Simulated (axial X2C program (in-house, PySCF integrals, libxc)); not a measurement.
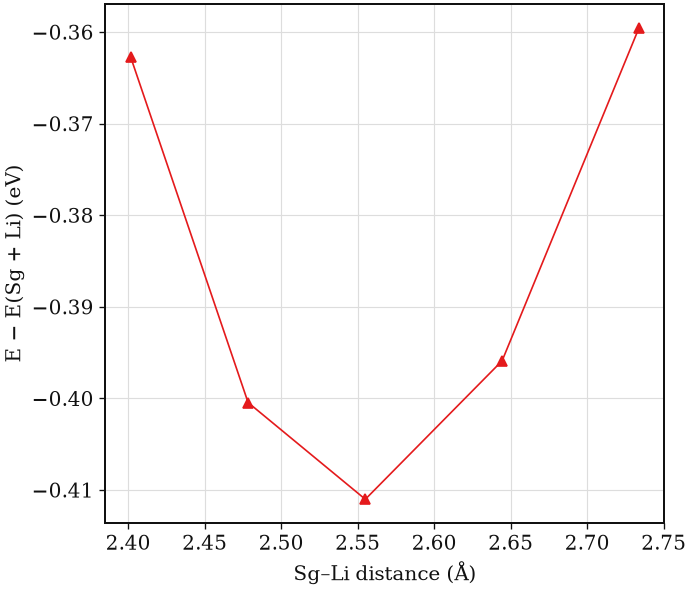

Energy at 5 bond lengths, for one set of occupations held fixed; the line joins the points. A polynomial of degree 3 through 5 points gives rₑ = 2.550 Å, ωₑ = 383.4 cm⁻¹ and Bₑ = 0.3791 cm⁻¹. The minimum lies 0.41 eV below Sg + Li, each computed as one determinant at the same level.

## SgLi: relativistic diatomic calculation

- system: SgLi, single determinant with Ω = 5/2.
- method: B3LYP, two-component X2C with atomic mean-field Coulomb and Gaunt terms, Sg dyall-cv3z, Li dyall-cv3z (cores contracted) (axial X2C program (in-house, PySCF integrals, libxc))

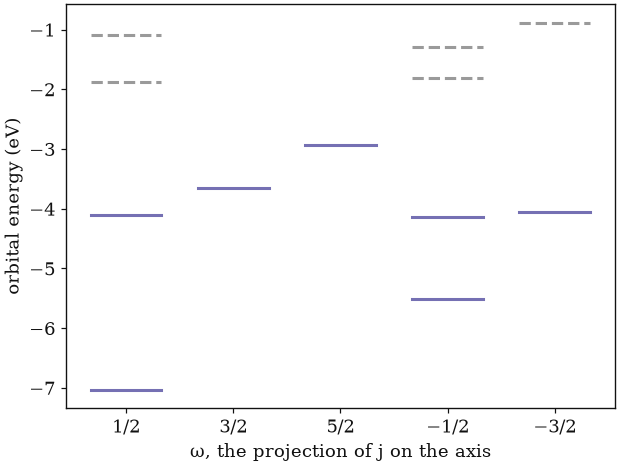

Orbital energies near the frontier at 2.56 Å, filled (solid) and empty (dashed). The highest filled spinor (5/2; 99 % Sg d) lies at −2.93 eV, the lowest empty one (1/2; 42 % Li s, 31 % Sg p) at −1.88 eV.

Input and output of the run follow.

Input:
```
{"zs": [106, 3], "q": 0, "bas": ["dyall-cv3z", "dyall-cv3z"], "levels": ["PBE0", "HF", "B3LYP"], "cc": true, "r0": 2.76, "thr": -1.0, "nmax": 90, "npts": 10, "nst": 2, "ntry": 6}
```

The line is the task of a batch: nuclear charges, charge, bases, the levels to run, a first guess of the distance and further settings. This report covers B3LYP with spin-orbit coupling. The log is that of the reference distance 2.555 Å.

Launched within a batch (the task file carries these settings):
```bash
python <driver script> task.json out
```

Output:
```
two-component X2C + atomic mean field  B3LYP
basis functions 263  fitting functions 1127  grid points 5083
iter        total energy     max residual
   1     -40674.934540316     3.17e-01
   2     -40674.936054783     4.56e-03
   3     -40674.936221919     1.12e-01
   4     -40674.936532838     2.17e-02
   5     -40674.936560166     8.37e-03
   6     -40674.936578846     6.33e-03
   7     -40674.936581921     1.11e-03
   8     -40674.936582343     3.00e-05
   9     -40674.936582373     1.74e-05
  10     -40674.936582378     2.73e-05
  11     -40674.936582379     1.31e-05
converged
one-electron -54951.42545591  Coulomb 14907.21471102  exact exchange -126.45110189  xc functional -519.16605807  nuclear repulsion 65.86236911  atomic mean-field constant -50.97104663
```

The points of the curve:

```tsv
R (Å)	E (hartree)	dipole (D; origin at the first atom, positive when the second is positive)	highest filled (eV)	lowest empty (eV)
2.402	−40674.934809	4.32	−3.00	−1.81
2.478	−40674.936194	4.55	−2.96	−1.85
2.555	−40674.936582	4.77	−2.93	−1.88
2.644	−40674.936027	5.01	−2.90	−1.93
2.734	−40674.934690	5.22	−2.88	−1.99
```

Results in brief:

- outcome: converged
- bond length rₑ: 2.550 Å
- ωₑ: 383.4 cm⁻¹
- energy at the minimum: −40674.93658 hartree
- depth below the fragments: 0.41 eV
- hardware: 1 thread of Arm Neoverse V1, 24 GiB of memory available, shared host
- wall time: 24 s
- peak memory: 0.59 GiB

Notes:

Caveats: 5 of the 10 points asked for were kept.
